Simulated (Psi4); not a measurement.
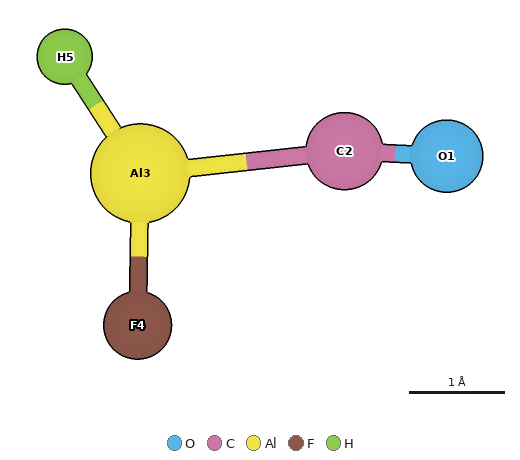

The input geometry (ball-and-stick view, seen at a tilt; atoms are numbered from 1 in the order of the input). Sticks mark near contacts. Bond lengths as drawn: Al–C 2.20 Å, Al–F 1.62 Å, Al–H 1.49 Å and C–O 1.10 Å.

## CHAlFO (charge +1): single-point calculation

System: CHAlFO, charge +1.
Method: PBE/cc-pCVTZ, RKS, dispersion D3(BJ), ddCOSMO solvent chloroform (Psi4 1.11).

The run did not end well. The geometry comes from this level: GFN2-xTB.

## The input (job.inp)
```
memory 1.6 GB

molecule m {
  1 1
  O      0.875470    -1.765280     1.316800
  C      0.590070    -0.886690     0.714870
  Al    -0.292060     0.719910    -0.510680
  F     -1.742320     0.033220    -0.702740
  H      0.568840     1.898850    -0.818240
  units angstrom
  symmetry c1
}

set {
  basis         cc-pCVTZ
  scf_type      df
  basis_guess   3-21G
  ddx           true
  ddx_model     cosmo
  ddx_solvent   chloroform
  ddx_radii_set uff
}

E = energy('pbe-d3(bj)')
print_variables()
```

Hardware: 1 thread of Intel Xeon @ 2.60GHz (Ice Lake), 24 GiB of memory available, shared host.

Command:
```bash
psi4 -i job.inp -o job.out -n 1
```

## What the program printed
```
Psi4 1.11 release

  PCM or DDX continuum solvation does not make use of molecular symmetry: further calculations in C1 point group.

  //>>>>>>>>>>>>>>>>>>>>>>>>>>>>>>>>>>>//
  //       Guess SCF, 3-21G Basis      //
  //<<<<<<<<<<<<<<<<<<<<<<<<<<<<<<<<<<<//

   => Loading Basis Set <=

    Name: 3-21G
    Role: ORBITAL
    Keyword: BASIS

         ---------------------------------------------------------
                           SCF Castup computation                     => PBE-D3(BJ): Empirical Dispersion <=

        s6 =       1.000000
        s8 =       0.787500
        a1 =       0.428900
        a2 =       4.440700

         ---------------------------------------------------------
                                   SCF
                              RKS Reference
                        1 Threads,   1525 MiB Core
         ---------------------------------------------------------

  ==> Geometry <==

    Molecular point group: c1
    Full point group: C1

    Geometry (in Angstrom), charge = 1, multiplicity = 1:

       Center              X                  Y                   Z               Mass
    ------------   -----------------  -----------------  -----------------  -----------------
         O            1.133187202182    -1.539805695029     1.294314395973    15.994914619570
         C            0.847787202182    -0.661215695029     0.692384395973    12.000000000000
         AL          -0.034342797818     0.945384304971    -0.533165604027    26.981538530000
         F           -1.484602797818     0.258694304971    -0.725225604027    18.998403162730
         H            0.826557202182     2.124324304971    -0.840725604027     1.007825032230

  Running in c1 symmetry.

  Rotational constants: A =      0.53339  B =      0.10268  C =      0.08610 [cm^-1]
  Rotational constants: A =  15990.52638  B =   3078.18763  C =   2581.29360 [MHz]
  Nuclear repulsion =  125.006586218126358

  Charge       = 1
  Multiplicity = 1
  Electrons    = 36
  Nalpha       = 18
  Nbeta        = 18

  ==> Algorithm <==

  SCF Algorithm Type is DF.
  DIIS enabled.
  MOM disabled.
  Fractional occupation disabled.
  Guess Type is SAD.
  Energy threshold   = 1.00e-06
  Density threshold  = 1.00e-06
  Integral threshold = 1.00e-12

  ==> Primary Basis <==

  Basis Set: 3-21G
    Blend: 3-21G
    Number of shells: 24
    Number of basis functions: 42
    Number of Cartesian functions: 42
    Spherical Harmonics?: false
    Max angular momentum: 1

  ==> DFT Potential <==

   => LibXC <=

    Version 7.1.2

   => Composite Functional: PBE-D3BJ2B <=

    PBE GGA Exchange-Correlation Functional

    Deriv               =              1
    GGA                 =           TRUE
    Meta                =          FALSE

    Exchange Hybrid     =          FALSE
    MP2 Hybrid          =          FALSE

   => Exchange Functionals <=

    1.0000     XC_GGA_X_PBE

   => Correlation Functionals <=

    1.0000     XC_GGA_C_PBE

   => LibXC Density Thresholds  <==

    XC_GGA_C_PBE:  1.00E-12
    XC_GGA_X_PBE:  1.00E-15

   => Molecular Quadrature <=

    Radial Scheme          =       TREUTLER
    Pruning Scheme         =           NONE
    Nuclear Scheme         =       TREUTLER

    Blocking Scheme        =         OCTREE
    BS radius alpha        =              1
    Pruning alpha          =              1
    Radial Points          =             75
    Spherical Points       =            302
    Total Points           =         109217
    Total Blocks           =            875
    Max Points             =            256
    Max Functions          =             39
    Weights Tolerance      =       1.00E-15

   => Loading Basis Set <=

    Name: (3-21G AUX)
    Role: JKFIT
    Keyword: DF_BASIS_SCF

  ==> Integral Setup <==

  DFHelper Memory: AOs need 0.008 GiB; user supplied 1.021 GiB.
  SCF_SUBTYPE=INCORE selected. In-core MEM_DF algorithm will be used.
  Using in-core AOs.

  ==> MemDFJK: Density-Fitted J/K Matrices <==

    J tasked:                   Yes
    K tasked:                    No
    wK tasked:                   No
    Memory [MiB]:              1045
    Algorithm:                 Core
    Schwarz Cutoff:           1E-12
    Mask sparsity (%):       7.0295
    Fitting Condition:        1E-10

   => Auxiliary Basis Set <=

  Basis Set: (3-21G AUX)
    Blend: DEF2-UNIVERSAL-JKFIT
    Number of shells: 119
    Number of basis functions: 450
    Number of Cartesian functions: 450
    Spherical Harmonics?: false
    Max angular momentum: 4

  Cached 100.0% of DFT collocation blocks in 0.096 [GiB].

  Minimum eigenvalue in the overlap matrix is 3.0762413640E-02.
  Reciprocal condition number of the overlap matrix is 9.6766003191E-03.
    Using symmetric orthogonalization.

  ==> Pre-Iterations <==

  SCF Guess: Superposition of Atomic Densities via on-the-fly atomic UHF (no occupation information).

   -------------------------
    Irrep   Nso     Nmo
   -------------------------
     A         42      42
   -------------------------
    Total      42      42
   -------------------------

  ==> Iterations <==

                           Total Energy        Delta E     RMS |[F,P]|

AttributeError: 'psi4.core.RHF' object has no attribute 'ddx'

Printing out the relevant lines from the Psithon --> Python processed input file:
    core.set_global_option("BASIS_GUESS", "3-21G")
    core.set_global_option("DDX", "true")
    core.set_global_option("DDX_MODEL", "cosmo")
    core.set_global_option("DDX_SOLVENT", "chloroform")
    core.set_global_option("DDX_RADII_SET", "uff")
--> E = energy('pbe-d3(bj)')
    print_variables()

!------------------------------------------------!
!                                                !
!  'psi4.core.RHF' object has no attribute 'ddx' !
!                                                !
!------------------------------------------------!

    Psi4 run time: 0:00:02.11
```

## Outcome

```tsv
quantity	value
outcome	ended with an error
wall time	3 s
peak memory	0.29 GiB
```

## Diagnosis

Settings chosen away from the usual ones: basis_guess set to 3-21G. The run ended with an error: “'psi4.core.RHF' object has no attribute 'ddx'”
